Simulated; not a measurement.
For Es³⁺ in [Rn] 5f10, the spin moment of the 5f shell is fixed at a series of values. Computed with the in-house radial solver: scalar-relativistic Kohn-Sham, PBEsol, spin-polarised, spherical densities, finite nucleus. Wanted, and plotted below: the energy and the exchange splitting.

The energy falls with the moment, to −2.36 eV at M = 4 μB, the largest moment run, in line with Hund's first rule (at fractional spins the functional's fractional-spin error adds to the fall). A fit E = −I M²/4 gives an exchange integral I of about 0.59 eV, and the exchange splitting grows nearly in proportion to M, to 2.36 eV (0.59 eV per μB).

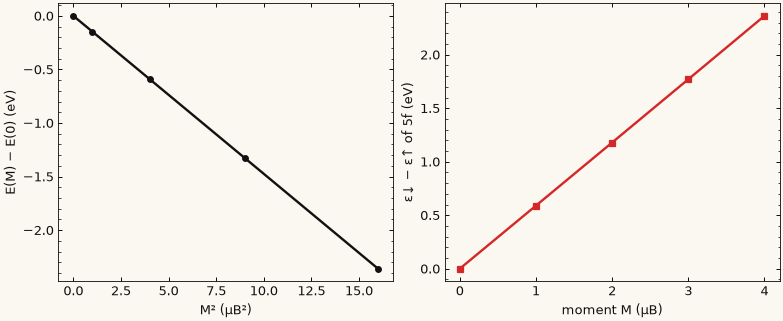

Run times: 5 timed runs behind this took 0.44 to 0.45 s of wall time each (median 0.44 s), on one thread (processor not recorded).
